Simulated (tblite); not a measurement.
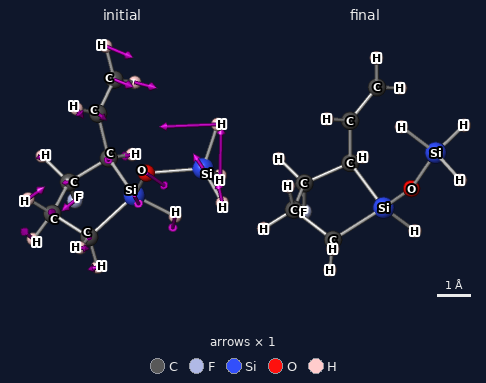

The structure of C6H13FOSi2 before (left) and after (right) a relaxation, at one scale. The purple arrows give the displacements, at their true length.

A ball-and-stick model, seen at a tilt.

The calculation used tblite, GFN2-xTB geometry optimisation, gas phase. 

**What changed between the two?**

The energy falls by 35.5 kcal/mol in 214 geometry steps. The atom that moves furthest after the best rigid fit is an H atom (1.81 Å). Largest moves by element: H 1.81 Å, O 1.21 Å, Si 0.76 Å, C 0.74 Å, F 0.57 Å. Near-neighbour distances that change, for instance: Si–Si 2.732 → 3.189 Å, O–Si 1.730 → 1.627 Å, C–Si 1.829 → 1.925 Å, O–Si 1.689 → 1.616 Å. Among the angles between lasting bonds that change: Si–O–Si 106.1° → 159.2°, C–Si–H 109.3° → 116.9°, O–Si–H 110.9° → 103.4°. Among other motions, torsion angles change about O–Si by about 95°, O–Si by about 65°, C–C by about 30°.

The GFN2-xTB geometry optimisation behind this (23 atoms in its input) took 4.2 s of wall time on one thread of Arm Neoverse N1, with a peak memory of 0.18 GiB. The host was shared, so the time is rough.
